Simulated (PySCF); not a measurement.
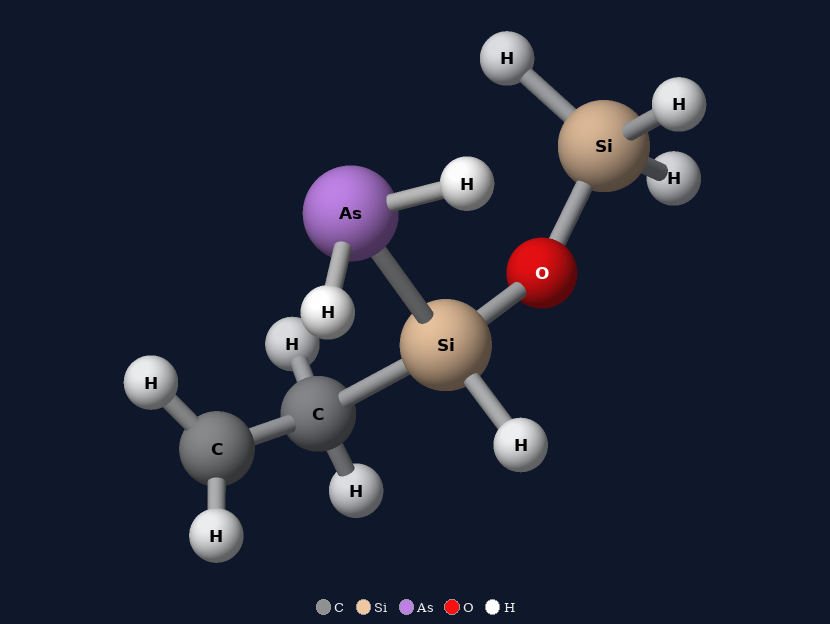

Charge 0, doublet. Computed geometry: GFN2-xTB optimisation. No frequency run is at hand to confirm it as a minimum. Level of theory: UKS B3LYP, def2-TZVP-core on As, pcH-1 on C H O Si, non-relativistic (PySCF 2.14.0).

What does the calculation give?

The species is C2H10AsOSi2 (`[CH2]C[Si@H]([AsH2])O[SiH3]`).
- ⟨S²⟩ of the determinant: 0.754
- isotropic g value: 2.00328

The geometry is semi-empirical. Around As, Si such bond lengths and angles can be off by a tenth of an ångström or more and by several degrees, and values that hang on the shape move with them.

The PySCF run behind this (16 atoms in its input) took 3.9 min of wall time on one thread of Arm Neoverse V1, with a peak memory of 1.4 GiB. The host was shared, so the time is rough.
